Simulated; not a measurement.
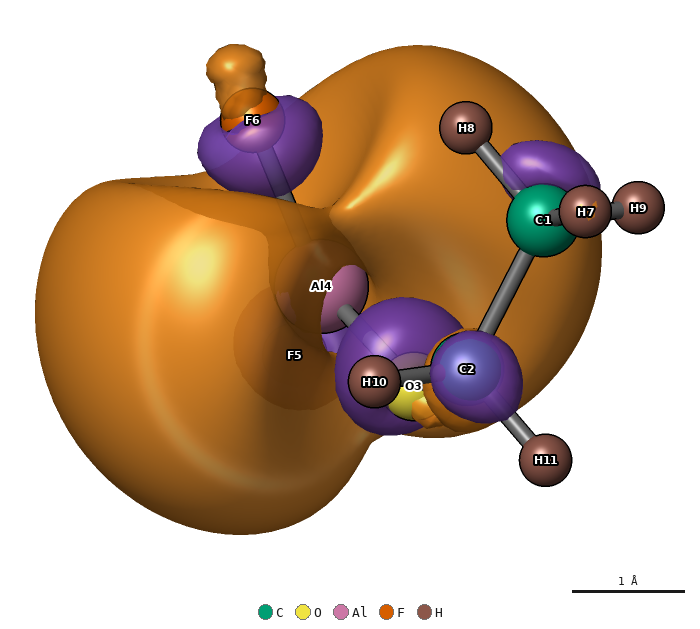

*C2H5AlF2O. The LUMO at ±0.08 Å⁻³ᐟ² (orange and purple are the two phases), seen at an oblique angle.*

Geometry: PBE0-D4/def2-TZVP.

Theory: RKS PBE0-D4/def2-TZVPP.

Input file:

```
crystal:
  periodic: [false, false, false]
  atoms:
    - {symbol: C, position_ang: [0.354421, -0.773143, 1.120182]}
    - {symbol: C, position_ang: [0.293949, -0.952048, -0.379912]}
    - {symbol: O, position_ang: [0.236200, 0.272583, -1.068093]}
    - {symbol: Al, position_ang: [-0.576985, 1.717125, -0.951110]}
    - {symbol: F, position_ang: [-0.203361, 2.930368, -1.981048]}
    - {symbol: F, position_ang: [-1.761350, 1.989656, 0.149777]}
    - {symbol: H, position_ang: [0.419121, -1.743018, 1.619792]}
    - {symbol: H, position_ang: [-0.538897, -0.262003, 1.490001]}
    - {symbol: H, position_ang: [1.233321, -0.187952, 1.403119]}
    - {symbol: H, position_ang: [-0.574787, -1.564049, -0.650500]}
    - {symbol: H, position_ang: [1.183867, -1.484417, -0.731509]}
basis:
  gaussian: {orbitals: def2-TZVPP}
hamiltonian: {xc: pbe0, dispersion: d4}
output: {orbitals: {seedname: orbitals}}
```

Launched as:

```sh
dft run in.yaml --threads 4 --pin off --events-out ev --progress --plain --max-ram 10444MiB
```

Where does this orbital lie, and at what energy?

It lies mainly on Al4 (about 70 %), F6 (about 10 %), F5 (about 10 %) and O3 (about 5 %). Its energy is −0.86 eV.

A run of the PBE0-D4/def2-TZVPP single point behind this (11 atoms in its input) took 2.5 s of wall time on 4 threads of Arm Neoverse V2. The host was shared with other jobs. The program was a development build.
